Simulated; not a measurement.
## Simulated STM of C2H4 on Mg(0001), bridge site

Aim: Tersoff-Hamann images and vacuum spectra of C2H4 on Mg(0001), bridge site.

Method: plane-wave DFT, PBE-D3(BJ), built-in PAW, in the first sound run; inputs show where later runs differ.

## 1. Set-up

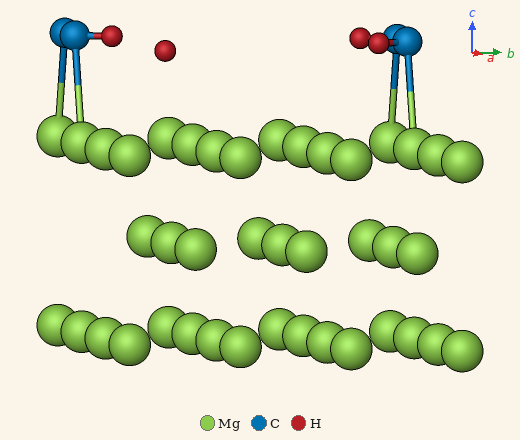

Start, viewed from the side, with the c axis up; magnesium green, carbon blue, hydrogen red. Bonds to atoms that aren't drawn are left out. Some periodic images of atoms are drawn too.

The cell holds 33 atoms: 27 Mg, 2 C and 4 H. Its edges and angles: a = 9.630 Å, b = 9.630 Å, c = 25.113 Å, α = 90.0°, β = 90.0°, γ = 60.0°. Vacuum lies along c.

## 2. Relaxing the slab

The structure is relaxed first, because levels and dipoles at a surface follow the positions of the outer atoms.

The input, input.yaml:

```yaml
crystal:
  lattice:
    - [9.63, 0.0, 0.0]
    - [4.815, 8.3398246384, 0.0]
    - [0.0, 0.0, 25.11304]
  atoms:
    - { symbol: Mg, position: [0.0, 0.0, 0.338469576] }
    - { symbol: Mg, position: [0.0, 0.33333333, 0.338469576] }
    - { symbol: Mg, position: [0.0, 0.66666667, 0.338469576] }
    - { symbol: Mg, position: [0.33333333, 0.0, 0.338469576] }
    - { symbol: Mg, position: [0.33333333, 0.33333333, 0.338469576] }
    - { symbol: Mg, position: [0.33333333, 0.66666667, 0.338469576] }
    - { symbol: Mg, position: [0.66666667, 0.0, 0.338469576] }
    - { symbol: Mg, position: [0.66666667, 0.33333333, 0.338469576] }
    - { symbol: Mg, position: [0.66666667, 0.66666667, 0.338469576] }
    - { symbol: Mg, position: [0.22222222, 0.22222222, 0.4422610723] }
    - { symbol: Mg, position: [0.22222222, 0.55555556, 0.4422610723] }
    - { symbol: Mg, position: [0.22222222, 0.88888889, 0.4422610723] }
    - { symbol: Mg, position: [0.55555556, 0.22222222, 0.4422610723] }
    - { symbol: Mg, position: [0.55555556, 0.55555556, 0.4422610723] }
    - { symbol: Mg, position: [0.55555556, 0.88888889, 0.4422610723] }
    - { symbol: Mg, position: [0.88888889, 0.22222222, 0.4422610723] }
    - { symbol: Mg, position: [0.88888889, 0.55555556, 0.4422610723] }
    - { symbol: Mg, position: [0.88888889, 0.88888889, 0.4422610723] }
    - { symbol: Mg, position: [0.0, 0.0, 0.5460525687] }
    - { symbol: Mg, position: [0.0, 0.33333333, 0.5460525687] }
    - { symbol: Mg, position: [0.0, 0.66666667, 0.5460525687] }
    - { symbol: Mg, position: [0.33333333, 0.0, 0.5460525687] }
    - { symbol: Mg, position: [0.33333333, 0.33333333, 0.5460525687] }
    - { symbol: Mg, position: [0.33333333, 0.66666667, 0.5460525687] }
    - { symbol: Mg, position: [0.66666667, 0.0, 0.5460525687] }
    - { symbol: Mg, position: [0.66666667, 0.33333333, 0.5460525687] }
    - { symbol: Mg, position: [0.66666667, 0.66666667, 0.5460525687] }
    - { symbol: C, position: [0.2359792316, 0.0, 0.661530424] }
    - { symbol: C, position: [0.0973541018, 0.0, 0.661530424] }
    - { symbol: H, position: [0.239864766, 0.1106536456, 0.661530424] }
    - { symbol: H, position: [0.3505184116, 0.8893463544, 0.661530424] }
    - { symbol: H, position: [0.9828149217, 0.1106536456, 0.661530424] }
    - { symbol: H, position: [0.0934685674, 0.8893463544, 0.661530424] }
kpoints:
  mp_grid: { grid: [4, 4, 1] }
hamiltonian:
  xc: pbe
  dispersion: d3bj
scf:
  occupations: { method: fermi_dirac, width: 0.1 }
  convergence: { dr2_threshold: 1.0e-08 }
efield:
  axis: 3
  dipole_correction: true
  ramp_position: 0.97
  ramp_width: 0.06
relax:
  f_tol: 0.015
  max_steps: 90
  constraints: [{ sites: [0, 1, 2, 3, 4, 5, 6, 7, 8] }]
output:
  write_potential: true
  write_density: true
  volumetric_format: npy
```

Run with:

```bash
dft run input.yaml --threads 4 --pin off --max-ram 12288MiB --backend cpu --events-out ev --progress --plain --runs-dir out
```

Numbers of over 12 decimals in the logs are rounded to 6 here.

The program printed:

```text
Engine: dft, aarch64-unknown-linux-gnu
Pseudopotentials: kind: paw
Pseudopotential: Mg, paw, valence charge 10, recommended cutoff 420 eV (normal), Mg.paw
Pseudopotential: C, paw, valence charge 4, recommended cutoff 420 eV (normal), C.paw
Pseudopotential: H, paw, valence charge 1, recommended cutoff 420 eV (normal), H.paw
Functional definition: PBE
  parameter kappa = 0.804
  parameter beta = 0.066725
  exchange = pbe_x(kappa = kappa, mu = beta*pi^2/3)
  correlation = pbe_c(beta = beta)
Crystal: 33 atoms, lattice volume = 2016.891 Å³
Basis set: ecut = 420 eV, 39329 PW (Γ), exchange–correlation on 144×144×360 points (8 copies of the dense FFT grid, shifted against one another)
Bands: 174, of which v1, the nominal top of the filled ones, is band 141 counted from 1 (140 counted from 0)
Symmetry: 2 space group operations
Space group: Cm (ITA 8), of the structure as read, at distance tolerance 1.3e-4 Å
k-points: 7 of 16 (time reversal used)
Non-local potential: Mg, projectors of the file, l = 0: 3, l = 1: 2, l = 2: 1
Non-local potential: C, projectors of the file, l = 0: 2, l = 1: 2, l = 2: 1
Non-local potential: H, projectors of the file, l = 0: 2, l = 1: 1
PAW form: soft (Blöchl's): semilocal exchange-correlation on the pseudo side does not see the compensation charge
PAW one-centre angular grid: Mg, 110 points (default); XC on 64 Gauss nodes
PAW one-centre angular grid: C, 110 points (default); XC on 64 Gauss nodes
PAW one-centre angular grid: H, 110 points (default); XC on 64 Gauss nodes
Initial density: superposition of atomic densities (neutral atoms: chi_scale 0, normalization atom), corrected by the library's trained network
Initial wavefunctions: pseudopotential atomic-orbital guess
Functional: x = pbe(κ = 0.804, μ = 0.219515), c = pbe(β = 0.066725)
SCF iter   1: F=—  HF=-52508.114423 eV  |F-HF|=—  |Δ(HF+E_count)|=         —  Δρ=1.10e-3  dr2=1.45e-1  ethr=1.77e-3  p=-0.048 e·Å  D=-4.28e-3 V/Å  ΔV_dip=0.11 eV  dr2_dipole=1.43e-2  V_vac-E_F(+/−)=3.93/3.82 eV  ⟨swp⟩=14.1  Hψ=7065  notcnv=0  defer=27
efield: sawtooth ramp at fractional position 0.9700 (set: `efield.ramp_position`, or a place that a band, a saddle search or an elastic batch's reference lends), width 0.0600; the density the first Hamiltonian is built on has a dipole p = -0.048 e·Å; the dipole correction subtracts the counter field D = -4.28e-3 V/Å, which shifts the + side's vacuum level by +0.11 eV against the − side's; the planar-averaged density in the ramp window peaks in size at 2.7e-5 e/Å³
preconditioner: auto → LDOS  [metal: Δε(μ)=0.076 eV  Ē_g=5.022 eV  σ=0.100 eV  W_gap=0.19  n_scr=236 (ndim 8)  ℏωp=6.5 eV  f_vac=0.589  D(μ)=14.20/eV (n_scr^D=50)  β→1.0]
SCF iter   2: F=—  HF=-52508.088873 eV  |F-HF|=—  |Δ(HF+E_count)|=   2.56e-2  Δρ=4.40e-4  dr2=1.75e-2  ethr=5.13e-5  p=0.123 e·Å  D=1.11e-2 V/Å  ΔV_dip=-0.28 eV  dr2_dipole=4.65e-3  V_vac-E_F(+/−)=3.51/3.79 eV  ⟨swp⟩=2.3  Hψ=1836  notcnv=0  defer=30
SCF iter   3: F=—  HF=-52508.087964 eV  |F-HF|=—  |Δ(HF+E_count)|=   9.09e-4  Δρ=1.32e-4  dr2=5.86e-4  ethr=6.21e-6  p=0.109 e·Å  D=9.75e-3 V/Å  ΔV_dip=-0.24 eV  dr2_dipole=1.64e-7  V_vac-E_F(+/−)=3.53/3.77 eV  ⟨swp⟩=2.0  Hψ=1609  notcnv=0  defer=30
SCF iter   4: F=—  HF=-52508.088079 eV  |F-HF|=—  |Δ(HF+E_count)|=   1.15e-4  Δρ=3.94e-5  dr2=5.13e-5  ethr=2.08e-7  p=0.110 e·Å  D=9.85e-3 V/Å  ΔV_dip=-0.25 eV  dr2_dipole=5.60e-6  V_vac-E_F(+/−)=3.52/3.77 eV  ⟨swp⟩=3.0  Hψ=1443  notcnv=0  defer=30
SCF iter   5: F=—  HF=-52508.088241 eV  |F-HF|=—  |Δ(HF+E_count)|=   1.62e-4  Δρ=9.37e-6  dr2=3.23e-6  ethr=1.82e-8  p=0.109 e·Å  D=9.82e-3 V/Å  ΔV_dip=-0.25 eV  dr2_dipole=4.89e-8  V_vac-E_F(+/−)=3.52/3.76 eV  ⟨swp⟩=3.0  Hψ=1504  notcnv=0  defer=30
SCF iter   6: F=—  HF=-52508.088115 eV  |F-HF|=—  |Δ(HF+E_count)|=   1.26e-4  Δρ=3.44e-6  dr2=3.51e-7  ethr=1.15e-9  p=0.110 e·Å  D=9.83e-3 V/Å  ΔV_dip=-0.25 eV  dr2_dipole=6.94e-10  V_vac-E_F(+/−)=3.52/3.76 eV  ⟨swp⟩=3.0  Hψ=1544  notcnv=0  defer=30
SCF iter   7: F=—  HF=-52508.088115 eV  |F-HF|=—  |Δ(HF+E_count)|=   1.24e-7  Δρ=6.32e-7  dr2=2.98e-8  ethr=1.25e-10  p=0.109 e·Å  D=9.82e-3 V/Å  ΔV_dip=-0.25 eV  dr2_dipole=2.80e-9  V_vac-E_F(+/−)=3.52/3.76 eV  ⟨swp⟩=3.0  Hψ=1453  notcnv=0  defer=30
SCF iter   8: F=-52508.088115 eV  HF=-52508.088115 eV  |F-HF|=3.13e-9  |Δ(HF+E_count)|=   1.60e-8  Δρ=1.66e-7  dr2=9.92e-10  ethr=3.55e-12  p=0.109 e·Å  D=9.82e-3 V/Å  ΔV_dip=-0.25 eV  dr2_dipole=2.14e-11  V_vac-E_F(+/−)=3.52/3.76 eV  ⟨swp⟩=9.0  Hψ=6099  notcnv=0
SCF 1 converged in 8 iterations: F = -52508.088115 eV  dr2 = 9.92e-10
  greatest PAW one-centre occupation: 1.000 electrons in one spin orbital (limit 2), on the Mg atom at site 17 (counted from 0), in its partial waves of l = 0
relax step   1: F+E_penalty+E_count = -52508.08811499 eV  Δ(F+E_penalty+E_count) = +0.000e0 eV  max|allowed force component| = 2.011e-1 eV/Å  Δτ_max = 0.0000 Å  (8 SCF iters, accepted)
Initial density: handed on by an earlier stage of this run
Initial wavefunctions: those handed on with the density
iter 1 solved again at ethr=4.66e-5 eV; its pass at ethr=3.10e-3 eV (dr2=1.32e-1 eV) is discarded
SCF iter   1: F=—  HF=-52508.150513 eV  |F-HF|=—  |Δ(HF+E_count)|=         —  Δρ=2.60e-3  dr2=1.07e-1  ethr=4.66e-5  p=0.109 e·Å  D=9.82e-3 V/Å  ΔV_dip=-0.25 eV  dr2_dipole=1.51e-3  V_vac-E_F(+/−)=3.53/3.78 eV  ⟨swp⟩=2.0  Hψ=4148  notcnv=0  defer=13
efield: sawtooth ramp at fractional position 0.9700 (set: `efield.ramp_position`, or a place that a band, a saddle search or an elastic batch's reference lends), width 0.0600; the density the first Hamiltonian is built on has a dipole p = 0.109 e·Å; the dipole correction subtracts the counter field D = 9.82e-3 V/Å, which shifts the + side's vacuum level by -0.25 eV against the − side's; the planar-averaged density in the ramp window peaks in size at 2.7e-7 e/Å³
preconditioner: auto → LDOS  [metal: Δε(μ)=0.093 eV  Ē_g=5.046 eV  σ=0.100 eV  W_gap=0.23  n_scr=236 (ndim 8)  ℏωp=6.5 eV  f_vac=0.591  D(μ)=14.11/eV (n_scr^D=50)  β→1.0]
SCF iter   2: F=—  HF=-52508.141813 eV  |F-HF|=—  |Δ(HF+E_count)|=   8.70e-3  Δρ=1.08e-3  dr2=3.74e-2  ethr=3.81e-5  p=0.073 e·Å  D=6.52e-3 V/Å  ΔV_dip=-0.16 eV  dr2_dipole=1.26e-4  V_vac-E_F(+/−)=3.60/3.77 eV  ⟨swp⟩=3.0  Hψ=1685  notcnv=0  defer=13
SCF iter   3: F=—  HF=-52508.127979 eV  |F-HF|=—  |Δ(HF+E_count)|=   1.38e-2  Δρ=1.76e-4  dr2=6.74e-4  ethr=1.33e-5  p=0.109 e·Å  D=9.81e-3 V/Å  ΔV_dip=-0.25 eV  dr2_dipole=3.36e-6  V_vac-E_F(+/−)=3.52/3.77 eV  ⟨swp⟩=3.0  Hψ=1531  notcnv=0  defer=13
[...]
SCF iter   5: F=—  HF=-52508.145563 eV  |F-HF|=—  |Δ(HF+E_count)|=   1.26e-4  Δρ=1.88e-6  dr2=1.22e-7  ethr=5.19e-10  p=0.075 e·Å  D=6.73e-3 V/Å  ΔV_dip=-0.17 eV  dr2_dipole=1.04e-8  V_vac-E_F(+/−)=3.60/3.77 eV  ⟨swp⟩=3.0  Hψ=1508  notcnv=0  defer=31
SCF iter   6: F=-52508.145563 eV  HF=-52508.145563 eV  |F-HF|=1.15e-8  |Δ(HF+E_count)|=   4.52e-8  Δρ=3.77e-7  dr2=6.33e-9  ethr=3.55e-12  p=0.075 e·Å  D=6.72e-3 V/Å  ΔV_dip=-0.17 eV  dr2_dipole=7.05e-10  V_vac-E_F(+/−)=3.60/3.77 eV  ⟨swp⟩=7.0  Hψ=6467  notcnv=0
SCF 8 converged in 6 iterations: F = -52508.145563 eV  dr2 = 6.33e-9
relax step   8: F+E_penalty+E_count = -52508.14556338 eV  Δ(F+E_penalty+E_count) = -7.449e-5 eV  max|allowed force component| = 3.504e-3 eV/Å  Δτ_max = 0.0174 Å  (6 SCF iters, accepted)
NSCF: frozen V_eff on 7 k-points
the band table was solved once a step of the walk had ended and its energy, with any forces and stress, was formed, with the checks that follow a solve (5810 applications of the Hamiltonian). They found nothing against the state; the energy, forces and stress were not computed again (output.eigenvalues in the input reference)
WARN: The output density's exchange-correlation potential varies sharply where the density is thin. Do not read a vacuum level from v_tot or v_xc, or from such a field of the output density. On a cell that repeats whose density bears no net charge and no dipole along the vacuum's axis use v_es (v_loc + v_h of the components); under efield.dipole_correction with no amplitude use v_es + v_field, which holds any externa [...]
SCF converged after 6 iterations
Free energy (F): -52508.145563 eV
Harris-Foulkes:  -52508.145563 eV  (|F-HF|=1.15e-8)
Internal energy: -52507.675131 eV  (E = F + TS)
E sigma→0 (E₀):  -52507.910347 eV
Entropy (-TS):   -0.470433 eV (-14.256 meV/atom)
Fermi energy:    -0.623584 eV
Dipole field:    D = 0.006711 V/Å  (p = 0.074801 e·Å, saw-weighted, corrected)
Work function:   Φ+ = 3.6035 eV   Φ− = 3.7721 eV
Levels:          The Fermi level and band energies are counted from a zero that moves with the ramp; work functions are not
--- Per-component energies (eV) ---
  E_band       = -11450.591117
  E_kinetic    = 2241.372249
  E_local      = -215910.441865  (includes V_loc(G=0)·N_el)
  E_nonlocal   = 2648.306691
  E_hartree    = 100746.869069
  E_xc         = -886.034302
  E_vxc        = -1137.135131  (∫ρ·V_xc dr)
  E_paw        = -8103.254467  (= ΣΔE_a)
  E_vpaw       = -788.781058  (= ΣTr[D̂ρ^β])
  E_aug_tail   = -0.005555  (compensation charges beyond the density's cutoff)
  E_efield     = 0.000251  (sawtooth field / dipole correction)
  E_vefield    = 2.337220  (∫n·V_field dr)
  E_ewald      = 66761.225907
  E_disp       = -5.713108  (pairwise vdW)
  E_smearing   = -0.470433  (= −TS)
  E_closure    = 0.000000  (closes the sum)
  Σ components = -52508.145563   (vs F -52508.145563, Δ=0.00e0)
--- Forces (eV/Å), atoms counted from 1 ---
  atom   1  Mg     0.00374255    -0.00281285     0.01692584
  atom   2  Mg     0.00000000     0.01548819     0.00100721
  atom   3  Mg    -0.01839142    -0.00469734    -0.00954852
  atom   4  Mg    -0.00374255    -0.00281285     0.01692584
  atom   5  Mg     0.02500236     0.00323857    -0.00758344
  atom   6  Mg     0.00000000    -0.01440924     0.00339723
  atom   7  Mg     0.00000000     0.00345143    -0.00553101
  atom   8  Mg    -0.02500236     0.00323857    -0.00758344
  atom   9  Mg     0.01839142    -0.00469734    -0.00954852
  atom  10  Mg     0.00002629    -0.00027286     0.00024492
  atom  11  Mg    -0.00017209    -0.00001598    -0.00009776
  atom  12  Mg     0.00000000     0.00016781     0.00082895
  atom  13  Mg     0.00000000     0.00018848     0.00004325
  atom  14  Mg     0.00017209    -0.00001598    -0.00009776
  atom  15  Mg    -0.00014723     0.00005097     0.00001103
  atom  16  Mg    -0.00002629    -0.00027286     0.00024492
  atom  17  Mg     0.00000000     0.00023777    -0.00007374
  atom  18  Mg     0.00014723     0.00005097     0.00001103
  atom  19  Mg    -0.00021512    -0.00016890     0.00056212
  atom  20  Mg     0.00000000     0.00078733    -0.00072580
  atom  21  Mg     0.00007395     0.00007604     0.00016750
  atom  22  Mg     0.00021512    -0.00016890     0.00056212
  atom  23  Mg    -0.00006177     0.00001350     0.00019547
  atom  24  Mg     0.00000000    -0.00040224    -0.00046855
  atom  25  Mg     0.00000000     0.00010104     0.00003217
  atom  26  Mg     0.00006177     0.00001350     0.00019547
  atom  27  Mg    -0.00007395     0.00007604     0.00016750
  atom  28  C      0.00350413     0.00016118    -0.00023552
  atom  29  C     -0.00350413     0.00016118    -0.00023552
  atom  30  H      0.00268404     0.00171808    -0.00027273
  atom  31  H      0.00301518    -0.00010405     0.00033606
  atom  32  H     -0.00268404     0.00171808    -0.00027273
  atom  33  H     -0.00301518    -0.00010405     0.00033606
  max |Σ_I F_I| component: 8.03e-5 eV/Å
--- Band table (eV; the first three rows and the last of 7) ---
  k-point 0: bands = [... 137 lower, -0.8712, -0.8032, -0.8005, -0.6725, -0.6649, 0.0527, 0.0628, 0.3646, ... 29 higher]
  k-point 1: bands = [... 137 lower, -0.9356, -0.9086, -0.8358, -0.6762, -0.6715, -0.2459, -0.0712, 0.1572, ... 29 higher]
  k-point 2: bands = [... 137 lower, -0.9155, -0.8207, -0.6730, -0.4770, -0.4734, -0.4691, -0.4558, 0.0291, ... 29 higher]
  k-point 6: bands = [... 137 lower, -1.1609, -1.1472, -0.9992, -0.9195, -0.5345, -0.4551, -0.2928, -0.2477, ... 29 higher]
--- Relaxed structure (8 steps of the walk, 8 accepted, 0 SCFs on fresh bases) ---
  F+E_penalty+E_count = -52508.14556338 eV   max|allowed force component| = 3.504e-3 eV/Å
  atoms:
    - { symbol: Mg, position: [1.6666666775644997e-9, 0.0, 0.338469576] }
    - { symbol: Mg, position: [1.666666665789407e-9, 0.33333333, 0.338469576] }
    - { symbol: Mg, position: [-3.333333387089965e-9, 0.66666667, 0.338469576] }
    - { symbol: Mg, position: [0.333333, 0.0, 0.338469576] }
    - { symbol: Mg, position: [0.333333, 0.33333333, 0.338469576] }
    - { symbol: Mg, position: [0.333333, 0.66666667, 0.338469576] }
    - { symbol: Mg, position: [0.666667, 0.0, 0.338469576] }
    - { symbol: Mg, position: [0.666667, 0.33333333, 0.338469576] }
    - { symbol: Mg, position: [0.666667, 0.66666667, 0.338469576] }
    - { symbol: Mg, position: [0.222540, 0.222268, 0.440817] }
    - { symbol: Mg, position: [0.222145, 0.554831, 0.440848] }
    - { symbol: Mg, position: [0.222209, 0.888915, 0.441365] }
    - { symbol: Mg, position: [0.555619, 0.222096, 0.441194] }
    - { symbol: Mg, position: [0.556357, 0.554831, 0.440848] }
    - { symbol: Mg, position: [0.556258, 0.888641, 0.440782] }
    - { symbol: Mg, position: [0.888525, 0.222268, 0.440817] }
    - { symbol: Mg, position: [0.888522, 0.556290, 0.440867] }
    - { symbol: Mg, position: [0.888435, 0.888641, 0.440782] }
    - { symbol: Mg, position: [-0.000661191, -0.000117852, 0.543225] }
    - { symbol: Mg, position: [-0.00080798, 0.334949, 0.542585] }
    - { symbol: Mg, position: [0.000238872, 0.666752, 0.543576] }
    - { symbol: Mg, position: [0.334112, -0.000117852, 0.543225] }
    - { symbol: Mg, position: [0.333187, 0.333080, 0.543709] }
    - { symbol: Mg, position: [0.334143, 0.665048, 0.542656] }
    - { symbol: Mg, position: [0.666747, -0.000160287, 0.543790] }
    - { symbol: Mg, position: [0.667067, 0.333080, 0.543709] }
    - { symbol: Mg, position: [0.666343, 0.666752, 0.543576] }
    - { symbol: C, position: [0.231921, 0.00831669, 0.674049] }
    - { symbol: C, position: [0.093095, 0.00831669, 0.674049] }
    - { symbol: H, position: [0.236055, 0.119372, 0.676006] }
    - { symbol: H, position: [0.347057, 0.897058, 0.672288] }
    - { symbol: H, position: [0.977906, 0.119372, 0.676006] }
    - { symbol: H, position: [0.089218, 0.897058, 0.672288] }
```

Elapsed: 5.9 min, on 4 threads of Arm Neoverse V2, shared host; peak memory 6.6 GiB; 23 min of CPU time.

Relaxation path:

```tsv
step	energy less that of the first step (eV)	largest force component (eV/Å)
1	0.0000	0.2011
2	-0.0398	0.0677
3	-0.0453	0.1795
4	-0.0538	0.0690
5	-0.0556	0.0528
6	-0.0569	0.0158
7	-0.0574	0.0112
8	-0.0574	0.0035
```

The run keeps the 2 symmetry operations that it works with, so distortions that break them were not tested.

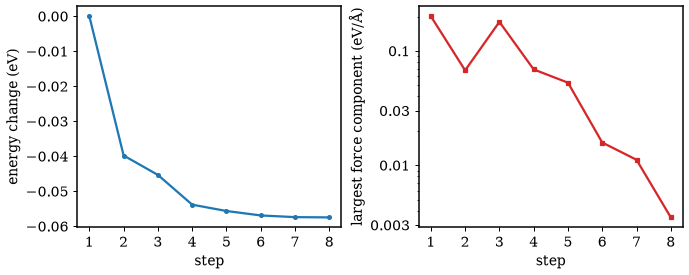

Energy and largest force along the relaxation.

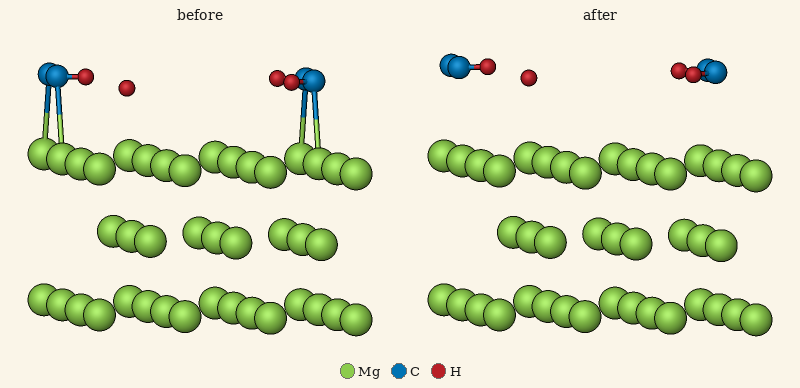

The structure before and after the relaxation, drawn at the same scale. Bonds to atoms that aren't drawn are left out.

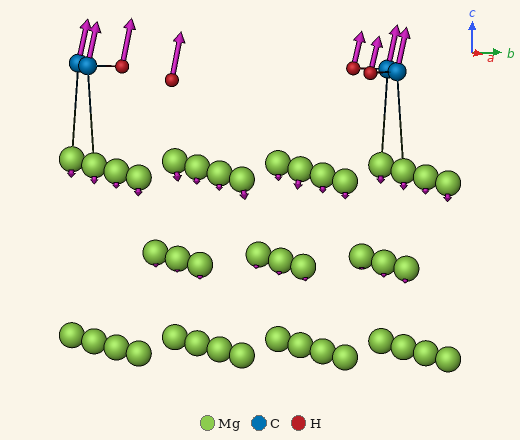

Displacements in the relaxation, exaggerated; the longest in the cell stands for 0.37 Å. Bonds to atoms that aren't drawn are left out. Some periodic images of atoms are drawn too.

The atoms that moved most (Å):

```tsv
atom	dx	dy	dz	length
H32	-0.005	0.073	0.364	0.371
H30	0.005	0.073	0.364	0.371
C28	0.001	0.069	0.314	0.322
C29	-0.001	0.069	0.314	0.322
H31	0.004	0.064	0.270	0.278
H33	-0.004	0.064	0.270	0.278
Mg20	0.000	0.013	-0.087	0.088
Mg24	0.000	-0.013	-0.085	0.086
```

This step gave:

| Quantity | Value |
| --- | --- |
| energy at zero smearing | -52507.9103 eV |
| work function, upper face | 3.604 eV |
| work function, lower face | 3.772 eV |
| dipole along the normal | 0.07480 e·Å |
| step between the vacuum levels | -0.1685 eV |

The relaxation took 8 steps and lowered the energy by 0.057 eV; the largest force on the free atoms ends at 0.0035 eV/Å.

The work function of the upper face is 3.60 eV.

(Part 1 of 3 ends here.)

[Logs are printed without paths, hosts, clocks, repeated set-up lines and the standing remarks that a program may print on its own settings, such as how far it seeks lower states.]

[Hosts, paths, dates, database ids (printed as entryN), source tags and the programs' standing remarks are cut or masked in the printed files.]
